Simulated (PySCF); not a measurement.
# C2H3ClCuN (Cu(CNMe)Cl): what the fields show

Input

```
{"job": {"kind": "uv", "xc": "wB97X-D", "basis": "def2-SVPD", "ip": false, "nstates": 15}, "charge": 0, "multiplicity": 1}
Cu     0.022307     0.000509    -2.688080
C      0.024423    -0.012749    -0.863915
N      0.019796    -0.016155     0.301890
C      0.014559    -0.018450     1.707932
H      0.291102     0.976940     2.084413
H      0.735756    -0.758555     2.083471
H     -0.988478    -0.275579     2.078064
Cl     0.018765     0.018380    -4.787495
```

Command:

```sh
OMP_NUM_THREADS=1 python probes_run.py task.json out
```

Geometry: PBE0-D3(BJ)/def2-SVP.

Method: wB97X-D/def2-SVPD, SCF density, gas phase in PySCF 2.14.0.

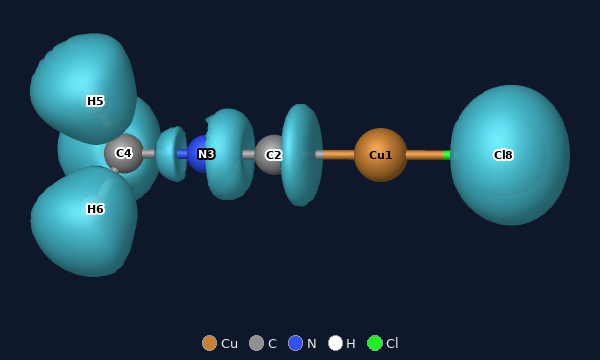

Figure 1. Isosurface of the electron localisation function at 0.8 (cyan), seen at a tilt. Core shells and regions of very low density are left out.

Question: Identify the bonds, lone pairs and shells in this picture.

Answer: At this value the surface marks out two regions between bonded C–N atoms (shared pairs), three regions around hydrogen nuclei, one lobe of the valence shell of C pointing towards Cu (polar bonds) and one region wrapped around Cl (its valence shell). Profiles from the grid: C–N (1.17 Å): the ELF peaks at about 0.85 between the atoms (a short, multiple covalent bond). C–Cu (1.82 Å): the ELF peaks at about 0.95 in the valence shell of C, 0.6 Å from its nucleus, and is about 0.20 at the midpoint.

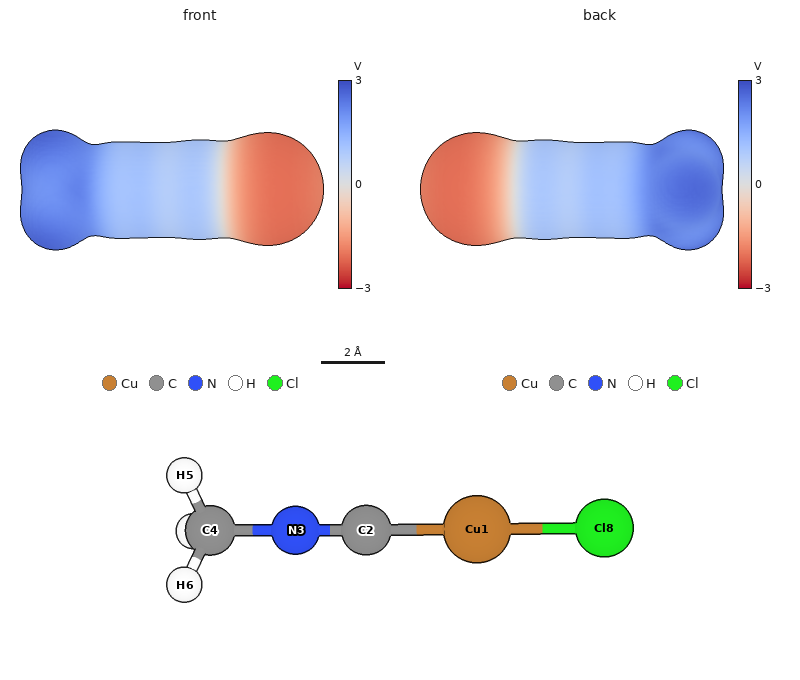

Figure 2. The molecular electrostatic potential painted on the density surface at 0.004 e/bohr³, seen from the front and from behind; red is negative and blue positive. The bare structure is drawn below in the same view.

Question: Where is the surface potential most negative and most positive?

Answer: The most negative region (about −2.1 V) lies over Cl8, the most positive (about +2.6 V) over H5, H6 and H7.

Question: What dipole moment does the calculation give?

Answer: Its dipole moment is 10.75 D.

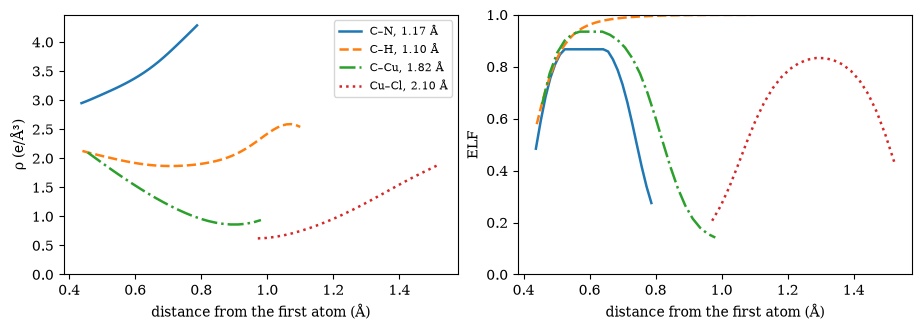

Figure 3. Electron density and ELF along straight lines between neighbouring atoms. The curves leave out the atomic cores.

Question: Compare the contacts.

Answer: C–N (1.17 Å): the density is about 3.3 e/Å³ at the midpoint; the ELF peaks at about 0.85 between the atoms: a multiple bond.
C–H (1.10 Å): ρ is about 2 e/Å³ halfway; the ELF climbs to about 1 towards the hydrogen, as it does in any bond to H; an ordinary covalent bond to hydrogen.
C–Cu (1.82 Å): ρ is about 0.86 e/Å³ halfway; the ELF peaks at about 0.95 in the valence shell of C, 0.6 Å from its nucleus, and is about 0.20 at the midpoint.
Cu–Cl (2.10 Å): ρ at the midpoint is about 0.67 e/Å³; the ELF peaks at about 0.85 in the valence shell of Cl, 0.8 Å from its nucleus, and is about 0.40 at the midpoint.

The TDDFT wB97X-D/def2-SVPD run behind this (8 atoms in its input) took 25 s (wall time) on one thread of Arm Neoverse V2, with a peak memory of 0.7 GiB. The host was shared with other jobs.
